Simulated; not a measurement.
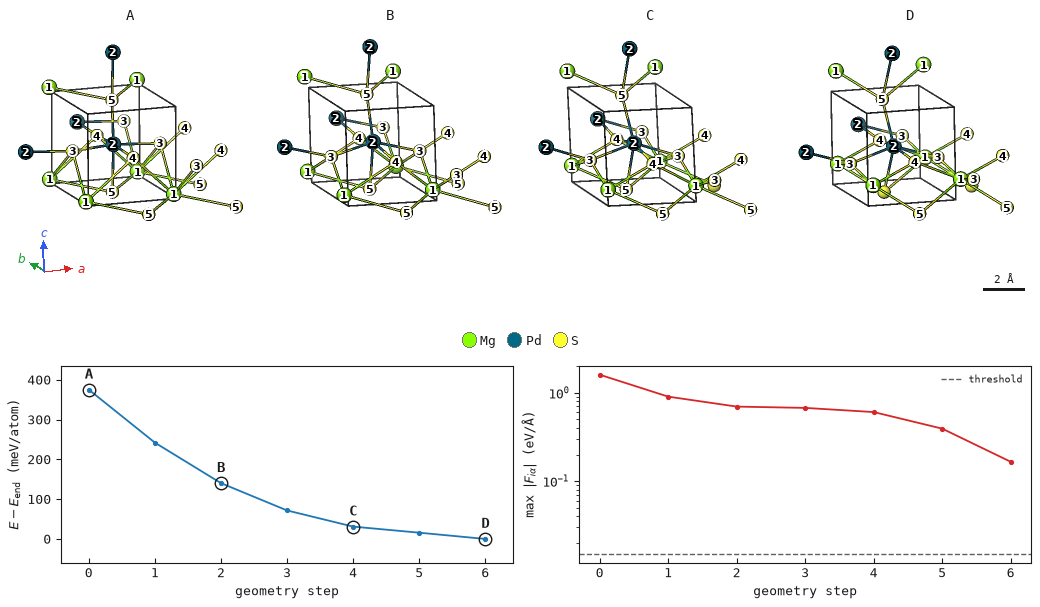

Frames of a relaxation of solid MgPdS₃ (built on the cubic perovskite type) (coarse preliminary run), marked on the history of the run. Style: ball-and-stick. Shown: the cell of the calculation, slightly off an axis.

Method: DFT PBE, scalar-relativistic, plane waves, PAW. Set-up: plane-wave cutoff 420 eV; k-point mesh 6 × 6 × 6; occupations gaussian; smearing width 0.1 eV; no spin polarisation; cell and atoms relaxed; force threshold 0.015 eV/Å; at most 120 steps.

What happens along the run?

Answer. The run was cut off at its time limit before the relaxation converged, so the last structure is only a point on the way. Mg1 moves most relative to the cell: 0.93 Å along [1 −1 3]. Largest moves by element: Mg 0.93 Å, S 0.62 Å, Pd 0.14 Å. The drawn cell changes as follows: a 4.635 → 4.688 Å (+1.1 %), b 4.670 → 4.911 Å (+5.2 %), c 4.624 → 4.699 Å (+1.6 %), α 89.2° → 91.8°, β 91.0° → 93.6°, γ 89.7° → 86.4°; the volume changes by +7.6 %. Among the contacts that change: Mg1–S4 3.169 → 2.507 Å, Mg1–S5 3.289 → 2.684 Å, Mg1–S3 3.097 → 2.516 Å, Mg1–S3 (another image) 3.040 → 2.546 Å. Bond angles that change, for instance: S5–Pd2–S5 177.0° → 145.6°, Pd2–S5–Pd2 177.0° → 145.6°, S3–Pd2–S3 171.1° → 146.6°. The space group stays P1 (No. 1). Over 6 geometry steps the energy falls by 375 meV per atom. Largest force component: 1.6 eV/Å at the start, 0.17 eV/Å at the end. Pressure: 4.75 GPa at the start and −0.16 GPa at the end. From step 0 to 2: S3 moves most (0.38 Å), volume +5.2 %, energy −235 meV per atom. From step 2 to 4: Mg1 moves most (0.38 Å), volume −0.2 %, energy −109 meV per atom. From step 4 to 6: Mg1 moves most (0.32 Å), volume +2.5 %, energy −31.0 meV per atom.

Run time: the PBE cell relaxation behind this (5 atoms in its input) was stopped at its time limit after 3.5 min of wall time on one thread of Arm Neoverse V2, with a peak memory of 0.5 GiB. The command was `dft run input.yaml --threads 1 --pin off --max-ram 2560MiB --backend cpu --events-out ev --progress --plain --runs-dir out`. The host was shared with other jobs. The program was a development build.
